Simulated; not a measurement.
Molecular dynamics of CH$_{10}$Si$_{3}$ (part 1 of 4)

CH$_{10}$Si$_{3}$, computed with RKS PBE-D4/STO-3G.

It belongs to a series of runs on one base structure; here: dynamics from the start. Figures and captions count atoms from 1; the log counts them from 0 in places.

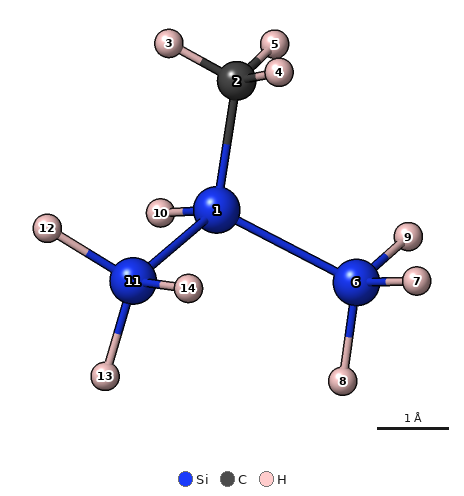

Figure 1. The input geometry (ball-and-stick view, seen at a tilt; atoms are numbered from 1 in the order of the input). Bond lengths as drawn: C–H 1.10 Å, C–Si 1.89 Å, H–Si 1.46 Å and Si–Si 2.26 Å.

## Input file
```yaml
crystal:
  periodic: [false, false, false]
  atoms:
    - { symbol: Si, position_ang: [0.002912, -0.03561, 0.073086] }
    - { symbol: C, position_ang: [0.119476, -0.189193, 1.954718] }
    - { symbol: H, position_ang: [-0.882327, -0.252942, 2.412238] }
    - { symbol: H, position_ang: [0.680238, -1.090364, 2.254779] }
    - { symbol: H, position_ang: [0.63139, 0.683201, 2.395024] }
    - { symbol: Si, position_ang: [2.065234, 0.175326, -0.820237] }
    - { symbol: H, position_ang: [2.877917, -1.003161, -0.557576] }
    - { symbol: H, position_ang: [1.999864, 0.34669, -2.264196] }
    - { symbol: H, position_ang: [2.769172, 1.325084, -0.271109] }
    - { symbol: H, position_ang: [-0.749546, 1.182005, -0.212193] }
    - { symbol: Si, position_ang: [-1.131507, -1.788729, -0.78467] }
    - { symbol: H, position_ang: [-2.409403, -1.976338, -0.113189] }
    - { symbol: H, position_ang: [-1.401868, -1.597978, -2.202121] }
    - { symbol: H, position_ang: [-0.378252, -3.026489, -0.647456] }
basis:
  gaussian: { orbitals: STO-3G }
hamiltonian:
  xc: pbe
  dispersion: d4
md:
  timestep: 0.5
  n_steps: 100
  ensemble: nve
  temperature: 700.0
  initial_velocities: maxwell_boltzmann
  seed: 903586
  masses: [{ species: H, mass: 2.014 }]
```

Command:
```bash
dft run input.yaml --threads 1 --pin off --max-ram 2048MiB --backend cpu --events-out ev --progress --plain --runs-dir out
```

## Output
```
Engine: dft, aarch64-unknown-linux-gnu
Functional definition: PBE
  parameter kappa = 0.804
  parameter beta = 0.06672455060314922
  exchange = pbe_x(kappa = kappa, mu = beta*pi^2/3)
  correlation = pbe_c(beta = beta)
552 factors; integrals over basis functions are off by at most 1.6e-5 eV
mean field evaluation 1: about -24530.0282 eV, gradient 2.4e1 eV
mean field evaluation 2: about -24529.9606 eV, gradient 2.4e1 eV
mean field evaluation 4: about -24531.9874 eV, gradient 8.0e-1 eV
mean field evaluation 8: about -24531.9038 eV, gradient 6.5e-3 eV
mean field -24531.90380945 eV, -901.5308366758 hartree, gradient 2.2e-5 eV, S^2 0.000000; 0 other end points of the search recorded, 0 dependent functions left out
the calculation of the forces begins
reference -24531.90383629 eV, -901.5308376620 hartree; 29, 29 occupied and 13, 13 virtual orbitals, 552 factors
md step     0: t =     0.00 fs  T =   700.0 K  F+E_penalty+E_count = -24532.24023514 eV  E_kin = 1.085784 eV  conserved = -24531.15445115 eV  (20 SCF iters)
these checks for a lower state are left out or cut short: starts, cluster_reference, orbital_swaps, neighbouring_geometries, increment
552 factors; integrals over basis functions are off by at most 1.5e-5 eV
mean field evaluation 16: about -24531.8921 eV, gradient 1.1e-1 eV
mean field -24531.89211990 eV, -901.5304070926 hartree, gradient 1.6e-5 eV, S^2 0.000000; 0 other end points of the search recorded, 0 dependent functions left out
the calculation of the forces begins
reference -24531.89214673 eV, -901.5304080785 hartree; 29, 29 occupied and 13, 13 virtual orbitals, 552 factors
md step     1: t =     0.50 fs  T =   692.5 K  F+E_penalty+E_count = -24532.22857881 eV  E_kin = 1.074208 eV  conserved = -24531.15437109 eV  (23 SCF iters)
[... from here on the SCF iterations and repeated set-up lines of each step are left out, up to the last step ...]
md step     2: t =     1.00 fs  T =   671.0 K  F+E_penalty+E_count = -24532.19490749 eV  E_kin = 1.040805 eV  conserved = -24531.15410246 eV  (23 SCF iters)
md step     3: t =     1.50 fs  T =   638.1 K  F+E_penalty+E_count = -24532.14351309 eV  E_kin = 0.989828 eV  conserved = -24531.15368492 eV  (23 SCF iters)
md step     4: t =     2.00 fs  T =   598.2 K  F+E_penalty+E_count = -24532.08101302 eV  E_kin = 0.927822 eV  conserved = -24531.15319142 eV  (23 SCF iters)
md step     5: t =     2.50 fs  T =   556.0 K  F+E_penalty+E_count = -24532.01518687 eV  E_kin = 0.862469 eV  conserved = -24531.15271814 eV  (23 SCF iters)
md step     6: t =     3.00 fs  T =   516.5 K  F+E_penalty+E_count = -24531.95347213 eV  E_kin = 0.801112 eV  conserved = -24531.15236034 eV  (23 SCF iters)
md step     7: t =     3.50 fs  T =   483.1 K  F+E_penalty+E_count = -24531.90150504 eV  E_kin = 0.749325 eV  conserved = -24531.15218015 eV  (18 SCF iters)
md step     8: t =     4.00 fs  T =   457.7 K  F+E_penalty+E_count = -24531.86215247 eV  E_kin = 0.709962 eV  conserved = -24531.15219031 eV  (18 SCF iters)
md step     9: t =     4.50 fs  T =   440.3 K  F+E_penalty+E_count = -24531.83531042 eV  E_kin = 0.682958 eV  conserved = -24531.15235235 eV  (17 SCF iters)
md step    10: t =     5.00 fs  T =   429.3 K  F+E_penalty+E_count = -24531.81847598 eV  E_kin = 0.665879 eV  conserved = -24531.15259664 eV  (18 SCF iters)
md step    11: t =     5.50 fs  T =   422.2 K  F+E_penalty+E_count = -24531.80780699 eV  E_kin = 0.654958 eV  conserved = -24531.15284881 eV  (18 SCF iters)
md step    12: t =     6.00 fs  T =   416.6 K  F+E_penalty+E_count = -24531.79926931 eV  E_kin = 0.646216 eV  conserved = -24531.15305293 eV  (23 SCF iters)
md step    13: t =     6.50 fs  T =   410.3 K  F+E_penalty+E_count = -24531.78952865 eV  E_kin = 0.636348 eV  conserved = -24531.15318054 eV  (23 SCF iters)
md step    14: t =     7.00 fs  T =   401.8 K  F+E_penalty+E_count = -24531.77642725 eV  E_kin = 0.623199 eV  conserved = -24531.15322869 eV  (23 SCF iters)
md step    15: t =     7.50 fs  T =   390.6 K  F+E_penalty+E_count = -24531.75906117 eV  E_kin = 0.605849 eV  conserved = -24531.15321174 eV  (23 SCF iters)
md step    16: t =     8.00 fs  T =   376.8 K  F+E_penalty+E_count = -24531.73758245 eV  E_kin = 0.584430 eV  conserved = -24531.15315223 eV  (18 SCF iters)
md step    17: t =     8.50 fs  T =   360.9 K  F+E_penalty+E_count = -24531.71287349 eV  E_kin = 0.559804 eV  conserved = -24531.15306994 eV  (18 SCF iters)
md step    18: t =     9.00 fs  T =   343.8 K  F+E_penalty+E_count = -24531.68622702 eV  E_kin = 0.533246 eV  conserved = -24531.15298096 eV  (18 SCF iters)
md step    19: t =     9.50 fs  T =   326.3 K  F+E_penalty+E_count = -24531.65909149 eV  E_kin = 0.506197 eV  conserved = -24531.15289432 eV  (21 SCF iters)
md step    20: t =    10.00 fs  T =   309.5 K  F+E_penalty+E_count = -24531.63291094 eV  E_kin = 0.480097 eV  conserved = -24531.15281429 eV  (18 SCF iters)
md step    21: t =    10.50 fs  T =   294.2 K  F+E_penalty+E_count = -24531.60903900 eV  E_kin = 0.456296 eV  conserved = -24531.15274332 eV  (18 SCF iters)
md step    22: t =    11.00 fs  T =   281.1 K  F+E_penalty+E_count = -24531.58868861 eV  E_kin = 0.436005 eV  conserved = -24531.15268344 eV  (18 SCF iters)
md step    23: t =    11.50 fs  T =   270.9 K  F+E_penalty+E_count = -24531.57288292 eV  E_kin = 0.420243 eV  conserved = -24531.15263966 eV  (19 SCF iters)
md step    24: t =    12.00 fs  T =   264.2 K  F+E_penalty+E_count = -24531.56237797 eV  E_kin = 0.409759 eV  conserved = -24531.15261896 eV  (18 SCF iters)
md step    25: t =    12.50 fs  T =   261.1 K  F+E_penalty+E_count = -24531.55756363 eV  E_kin = 0.404936 eV  conserved = -24531.15262717 eV  (18 SCF iters)
md step    26: t =    13.00 fs  T =   261.6 K  F+E_penalty+E_count = -24531.55838070 eV  E_kin = 0.405715 eV  conserved = -24531.15266600 eV  (19 SCF iters)
md step    27: t =    13.50 fs  T =   265.3 K  F+E_penalty+E_count = -24531.56430801 eV  E_kin = 0.411579 eV  conserved = -24531.15272875 eV  (18 SCF iters)
md step    28: t =    14.00 fs  T =   271.9 K  F+E_penalty+E_count = -24531.57447232 eV  E_kin = 0.421672 eV  conserved = -24531.15280029 eV  (19 SCF iters)
md step    29: t =    14.50 fs  T =   280.5 K  F+E_penalty+E_count = -24531.58788185 eV  E_kin = 0.435022 eV  conserved = -24531.15285964 eV  (18 SCF iters)
md step    30: t =    15.00 fs  T =   290.6 K  F+E_penalty+E_count = -24531.60372142 eV  E_kin = 0.450829 eV  conserved = -24531.15289216 eV  (19 SCF iters)
md step    31: t =    15.50 fs  T =   302.1 K  F+E_penalty+E_count = -24531.62156425 eV  E_kin = 0.468668 eV  conserved = -24531.15289616 eV  (19 SCF iters)
md step    32: t =    16.00 fs  T =   314.9 K  F+E_penalty+E_count = -24531.64137074 eV  E_kin = 0.488482 eV  conserved = -24531.15288894 eV  (18 SCF iters)
md step    33: t =    16.50 fs  T =   329.0 K  F+E_penalty+E_count = -24531.66321203 eV  E_kin = 0.510311 eV  conserved = -24531.15290107 eV  (18 SCF iters)
md step    34: t =    17.00 fs  T =   344.2 K  F+E_penalty+E_count = -24531.68681220 eV  E_kin = 0.533853 eV  conserved = -24531.15295959 eV  (18 SCF iters)
md step    35: t =    17.50 fs  T =   359.8 K  F+E_penalty+E_count = -24531.71114384 eV  E_kin = 0.558071 eV  conserved = -24531.15307279 eV  (18 SCF iters)
md step    36: t =    18.00 fs  T =   374.6 K  F+E_penalty+E_count = -24531.73432127 eV  E_kin = 0.581100 eV  conserved = -24531.15322113 eV  (18 SCF iters)
md step    37: t =    18.50 fs  T =   387.2 K  F+E_penalty+E_count = -24531.75391533 eV  E_kin = 0.600553 eV  conserved = -24531.15336221 eV  (23 SCF iters)
md step    38: t =    19.00 fs  T =   395.9 K  F+E_penalty+E_count = -24531.76760221 eV  E_kin = 0.614153 eV  conserved = -24531.15344966 eV  (23 SCF iters)
md step    39: t =    19.50 fs  T =   400.0 K  F+E_penalty+E_count = -24531.77388503 eV  E_kin = 0.620434 eV  conserved = -24531.15345064 eV  (23 SCF iters)
md step    40: t =    20.00 fs  T =   399.2 K  F+E_penalty+E_count = -24531.77260811 eV  E_kin = 0.619250 eV  conserved = -24531.15335786 eV  (23 SCF iters)
md step    41: t =    20.50 fs  T =   394.5 K  F+E_penalty+E_count = -24531.76508418 eV  E_kin = 0.611895 eV  conserved = -24531.15318930 eV  (21 SCF iters)
md step    42: t =    21.00 fs  T =   387.4 K  F+E_penalty+E_count = -24531.75382638 eV  E_kin = 0.600844 eV  conserved = -24531.15298215 eV  (23 SCF iters)
md step    43: t =    21.50 fs  T =   379.9 K  F+E_penalty+E_count = -24531.74199997 eV  E_kin = 0.589223 eV  conserved = -24531.15277705 eV  (18 SCF iters)
md step    44: t =    22.00 fs  T =   374.0 K  F+E_penalty+E_count = -24531.73278716 eV  E_kin = 0.580178 eV  conserved = -24531.15260958 eV  (18 SCF iters)
md step    45: t =    22.50 fs  T =   371.5 K  F+E_penalty+E_count = -24531.72882067 eV  E_kin = 0.576316 eV  conserved = -24531.15250427 eV  (18 SCF iters)
md step    46: t =    23.00 fs  T =   373.5 K  F+E_penalty+E_count = -24531.73178652 eV  E_kin = 0.579315 eV  conserved = -24531.15247176 eV  (18 SCF iters)
md step    47: t =    23.50 fs  T =   380.2 K  F+E_penalty+E_count = -24531.74223047 eV  E_kin = 0.589717 eV  conserved = -24531.15251320 eV  (19 SCF iters)
md step    48: t =    24.00 fs  T =   391.3 K  F+E_penalty+E_count = -24531.75953478 eV  E_kin = 0.606914 eV  conserved = -24531.15262049 eV  (18 SCF iters)
md step    49: t =    24.50 fs  T =   405.7 K  F+E_penalty+E_count = -24531.78202868 eV  E_kin = 0.629247 eV  conserved = -24531.15278184 eV  (18 SCF iters)
md step    50: t =    25.00 fs  T =   421.8 K  F+E_penalty+E_count = -24531.80717717 eV  E_kin = 0.654196 eV  conserved = -24531.15298152 eV  (18 SCF iters)
md step    51: t =    25.50 fs  T =   437.5 K  F+E_penalty+E_count = -24531.83183094 eV  E_kin = 0.678628 eV  conserved = -24531.15320276 eV  (18 SCF iters)
md step    52: t =    26.00 fs  T =   450.7 K  F+E_penalty+E_count = -24531.85252048 eV  E_kin = 0.699098 eV  conserved = -24531.15342284 eV  (23 SCF iters)
md step    53: t =    26.50 fs  T =   459.2 K  F+E_penalty+E_count = -24531.86581748 eV  E_kin = 0.712202 eV  conserved = -24531.15361577 eV  (23 SCF iters)
md step    54: t =    27.00 fs  T =   461.0 K  F+E_penalty+E_count = -24531.86875693 eV  E_kin = 0.715006 eV  conserved = -24531.15375121 eV  (23 SCF iters)
md step    55: t =    27.50 fs  T =   454.8 K  F+E_penalty+E_count = -24531.85931316 eV  E_kin = 0.705513 eV  conserved = -24531.15380043 eV  (23 SCF iters)
md step    56: t =    28.00 fs  T =   440.4 K  F+E_penalty+E_count = -24531.83686304 eV  E_kin = 0.683125 eV  conserved = -24531.15373846 eV  (23 SCF iters)
md step    57: t =    28.50 fs  T =   418.4 K  F+E_penalty+E_count = -24531.80254914 eV  E_kin = 0.648993 eV  conserved = -24531.15355654 eV  (23 SCF iters)
md step    58: t =    29.00 fs  T =   390.8 K  F+E_penalty+E_count = -24531.75939545 eV  E_kin = 0.606127 eV  conserved = -24531.15326847 eV  (23 SCF iters)
md step    59: t =    29.50 fs  T =   360.5 K  F+E_penalty+E_count = -24531.71206085 eV  E_kin = 0.559146 eV  conserved = -24531.15291521 eV  (23 SCF iters)
md step    60: t =    30.00 fs  T =   331.1 K  F+E_penalty+E_count = -24531.66617796 eV  E_kin = 0.513618 eV  conserved = -24531.15256042 eV  (18 SCF iters)
md step    61: t =    30.50 fs  T =   306.3 K  F+E_penalty+E_count = -24531.62736206 eV  E_kin = 0.475087 eV  conserved = -24531.15227487 eV  (18 SCF iters)
md step    62: t =    31.00 fs  T =   288.8 K  F+E_penalty+E_count = -24531.60012289 eV  E_kin = 0.448008 eV  conserved = -24531.15211458 eV  (21 SCF iters)
md step    63: t =    31.50 fs  T =   280.4 K  F+E_penalty+E_count = -24531.58699744 eV  E_kin = 0.434893 eV  conserved = -24531.15210492 eV  (18 SCF iters)
md step    64: t =    32.00 fs  T =   281.0 K  F+E_penalty+E_count = -24531.58816465 eV  E_kin = 0.435932 eV  conserved = -24531.15223244 eV  (18 SCF iters)
md step    65: t =    32.50 fs  T =   289.6 K  F+E_penalty+E_count = -24531.60164444 eV  E_kin = 0.449191 eV  conserved = -24531.15245390 eV  (18 SCF iters)
md step    66: t =    33.00 fs  T =   303.8 K  F+E_penalty+E_count = -24531.62395788 eV  E_kin = 0.471245 eV  conserved = -24531.15271273 eV  (18 SCF iters)
md step    67: t =    33.50 fs  T =   321.1 K  F+E_penalty+E_count = -24531.65098972 eV  E_kin = 0.498031 eV  conserved = -24531.15295900 eV  (18 SCF iters)
md step    68: t =    34.00 fs  T =   338.9 K  F+E_penalty+E_count = -24531.67877276 eV  E_kin = 0.525614 eV  conserved = -24531.15315923 eV  (18 SCF iters)
md step    69: t =    34.50 fs  T =   355.1 K  F+E_penalty+E_count = -24531.70402841 eV  E_kin = 0.550731 eV  conserved = -24531.15329744 eV  (23 SCF iters)
md step    70: t =    35.00 fs  T =   368.2 K  F+E_penalty+E_count = -24531.72443718 eV  E_kin = 0.571066 eV  conserved = -24531.15337070 eV  (23 SCF iters)
md step    71: t =    35.50 fs  T =   377.4 K  F+E_penalty+E_count = -24531.73871014 eV  E_kin = 0.585328 eV  conserved = -24531.15338180 eV  (23 SCF iters)
md step    72: t =    36.00 fs  T =   382.4 K  F+E_penalty+E_count = -24531.74655841 eV  E_kin = 0.593222 eV  conserved = -24531.15333600 eV  (23 SCF iters)
md step    73: t =    36.50 fs  T =   383.8 K  F+E_penalty+E_count = -24531.74861367 eV  E_kin = 0.595373 eV  conserved = -24531.15324115 eV  (23 SCF iters)
md step    74: t =    37.00 fs  T =   382.4 K  F+E_penalty+E_count = -24531.74630182 eV  E_kin = 0.593192 eV  conserved = -24531.15310971 eV  (23 SCF iters)
md step    75: t =    37.50 fs  T =   379.5 K  F+E_penalty+E_count = -24531.74164380 eV  E_kin = 0.588685 eV  conserved = -24531.15295910 eV  (23 SCF iters)
md step    76: t =    38.00 fs  T =   376.6 K  F+E_penalty+E_count = -24531.73697194 eV  E_kin = 0.584160 eV  conserved = -24531.15281160 eV  (23 SCF iters)
md step    77: t =    38.50 fs  T =   375.1 K  F+E_penalty+E_count = -24531.73457762 eV  E_kin = 0.581886 eV  conserved = -24531.15269188 eV  (18 SCF iters)
md step    78: t =    39.00 fs  T =   376.3 K  F+E_penalty+E_count = -24531.73633720 eV  E_kin = 0.583718 eV  conserved = -24531.15261915 eV  (19 SCF iters)
md step    79: t =    39.50 fs  T =   380.9 K  F+E_penalty+E_count = -24531.74339527 eV  E_kin = 0.590788 eV  conserved = -24531.15260690 eV  (18 SCF iters)
md step    80: t =    40.00 fs  T =   388.9 K  F+E_penalty+E_count = -24531.75595755 eV  E_kin = 0.603298 eV  conserved = -24531.15265982 eV  (18 SCF iters)
md step    81: t =    40.50 fs  T =   400.0 K  F+E_penalty+E_count = -24531.77323629 eV  E_kin = 0.620469 eV  conserved = -24531.15276743 eV  (18 SCF iters)
md step    82: t =    41.00 fs  T =   413.0 K  F+E_penalty+E_count = -24531.79357851 eV  E_kin = 0.640664 eV  conserved = -24531.15291407 eV  (18 SCF iters)
md step    83: t =    41.50 fs  T =   426.6 K  F+E_penalty+E_count = -24531.81472370 eV  E_kin = 0.661647 eV  conserved = -24531.15307698 eV  (21 SCF iters)
md step    84: t =    42.00 fs  T =   439.0 K  F+E_penalty+E_count = -24531.83415464 eV  E_kin = 0.680921 eV  conserved = -24531.15323340 eV  (24 SCF iters)
md step    85: t =    42.50 fs  T =   448.8 K  F+E_penalty+E_count = -24531.84945164 eV  E_kin = 0.696086 eV  conserved = -24531.15336522 eV  (23 SCF iters)
md step    86: t =    43.00 fs  T =   454.6 K  F+E_penalty+E_count = -24531.85857397 eV  E_kin = 0.705112 eV  conserved = -24531.15346194 eV  (23 SCF iters)
md step    87: t =    43.50 fs  T =   455.5 K  F+E_penalty+E_count = -24531.86001950 eV  E_kin = 0.706496 eV  conserved = -24531.15352359 eV  (23 SCF iters)
md step    88: t =    44.00 fs  T =   450.8 K  F+E_penalty+E_count = -24531.85284853 eV  E_kin = 0.699295 eV  conserved = -24531.15355312 eV  (23 SCF iters)
md step    89: t =    44.50 fs  T =   440.4 K  F+E_penalty+E_count = -24531.83663830 eV  E_kin = 0.683084 eV  conserved = -24531.15355428 eV  (23 SCF iters)
md step    90: t =    45.00 fs  T =   424.2 K  F+E_penalty+E_count = -24531.81144103 eV  E_kin = 0.657916 eV  conserved = -24531.15352462 eV  (23 SCF iters)
md step    91: t =    45.50 fs  T =   402.5 K  F+E_penalty+E_count = -24531.77782770 eV  E_kin = 0.624374 eV  conserved = -24531.15345378 eV  (23 SCF iters)
md step    92: t =    46.00 fs  T =   376.3 K  F+E_penalty+E_count = -24531.73703111 eV  E_kin = 0.583701 eV  conserved = -24531.15333025 eV  (23 SCF iters)
md step    93: t =    46.50 fs  T =   346.8 K  F+E_penalty+E_count = -24531.69110569 eV  E_kin = 0.537955 eV  conserved = -24531.15315028 eV  (24 SCF iters)
md step    94: t =    47.00 fs  T =   315.9 K  F+E_penalty+E_count = -24531.64296358 eV  E_kin = 0.490037 eV  conserved = -24531.15292636 eV  (18 SCF iters)
md step    95: t =    47.50 fs  T =   285.9 K  F+E_penalty+E_count = -24531.59615755 eV  E_kin = 0.443466 eV  conserved = -24531.15269189 eV  (18 SCF iters)
md step    96: t =    48.00 fs  T =   259.1 K  F+E_penalty+E_count = -24531.55437191 eV  E_kin = 0.401882 eV  conserved = -24531.15248977 eV  (18 SCF iters)
md step    97: t =    48.50 fs  T =   237.5 K  F+E_penalty+E_count = -24531.52074973 eV  E_kin = 0.368388 eV  conserved = -24531.15236200 eV  (18 SCF iters, 3 dispersion substeps)
md step    98: t =    49.00 fs  T =   222.4 K  F+E_penalty+E_count = -24531.49726030 eV  E_kin = 0.344929 eV  conserved = -24531.15233161 eV  (18 SCF iters, 3 dispersion substeps)
md step    99: t =    49.50 fs  T =   214.0 K  F+E_penalty+E_count = -24531.48433773 eV  E_kin = 0.331940 eV  conserved = -24531.15239822 eV  (19 SCF iters, 3 dispersion substeps)
these checks for a lower state are left out or cut short: starts, cluster_reference, orbital_swaps, neighbouring_geometries, increment
552 factors; integrals over basis functions are off by at most 2.9e-5 eV
mean field -24531.15527290 eV, -901.5033284649 hartree, gradient 2.1e-5 eV, S^2 0.000000; 0 other end points of the search recorded, 0 dependent functions left out
the calculation of the forces begins
reference -24531.15529994 eV, -901.5033294585 hartree; 29, 29 occupied and 13, 13 virtual orbitals, 552 factors
552 factors; integrals over basis functions are off by at most 2.9e-5 eV
mean field -24531.15527290 eV, -901.5033284649 hartree, gradient 2.1e-5 eV, S^2 0.000000; 1 other end points of the search recorded, 0 dependent functions left out
the calculation of the forces begins
reference -24531.15529994 eV, -901.5033294585 hartree; 29, 29 occupied and 13, 13 virtual orbitals, 552 factors
md step   100: t =    50.00 fs  T =   211.7 K  F+E_penalty+E_count = -24531.48089001 eV  E_kin = 0.328351 eV  conserved = -24531.15253909 eV  (22 SCF iters, 3 dispersion substeps)
```

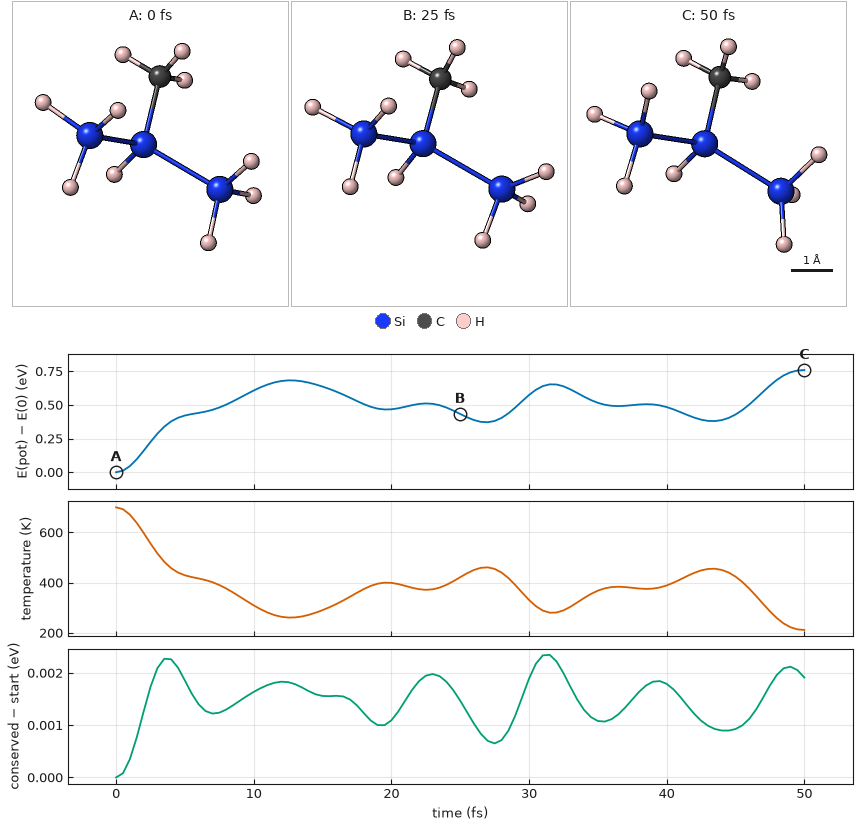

Figure 2. Frames of the molecular dynamics (ball-and-stick, seen at a tilt) above the curves, on which the letters mark them. The trajectory kept here has 101 frames over 50 fs. The temperature starts at 700 K, ranges from 212 to 700 K and averages 368 K over the second half. The potential energy ends 0.759 eV above its first value. The conserved quantity stays within 0.0023 eV. After an unweighted best fit of the last frame on the first, the root-mean-square displacement is 0.36 Å, and H14 has moved furthest (0.70 Å).

Run time: the PBE-D4/STO-3G dynamics run behind this (14 atoms in its input) took 3.6 min (wall time) on one thread of Arm Neoverse V2, with a peak memory of 0.098 GiB. The host was shared, so the time is rough. The program was a development build.
